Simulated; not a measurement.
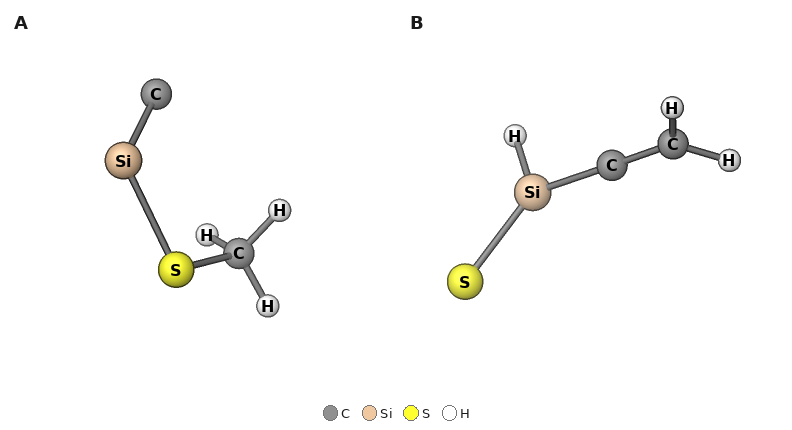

2 stationary structures of one formula. The species has charge −1 and is a spin singlet. Geometries: PBE0-D4/def2-TZVPD. Electronic energies: PBE0-D4/def2-TZVPD, without zero-point energy. No frequency run is at hand to confirm each as a minimum. Each is one conformer, not always the lowest.

### Which structure is the most stable?

B is lowest (Cs); A lies 85.0 kcal/mol above it (Cs).

Give E(B) − E(A) in kcal/mol at these levels too: PBE0-D4/def2-TZVPD; ωB97M-V/def2-TZVPPD; RHF-CCSD(T) (frozen core)/def2-TZVPPD; PBE0-D4/def2-TZVPPD; r2SCAN-D4/def2-TZVPPD; PBE-D4/def2-TZVPPD; B3LYP-D4/def2-TZVPPD.

| level | E(B) − E(A) (kcal/mol) |
| --- | --- |
| PBE0-D4/def2-TZVPD | −85.0 |
| ωB97M-V/def2-TZVPPD | −83.0 |
| RHF-CCSD(T) (frozen core)/def2-TZVPPD | −78.2 |
| PBE0-D4/def2-TZVPPD | −84.8 |
| r2SCAN-D4/def2-TZVPPD | −85.8 |
| PBE-D4/def2-TZVPPD | −81.1 |
| B3LYP-D4/def2-TZVPPD | −83.5 |

Timing: 14 timed runs behind this (inputs of 7 atoms) took 2.7 s to 1.9 min of wall time each (median 6.8 s), on 2 threads of Arm Neoverse V2. The hosts were shared with other jobs. The program was a development build.
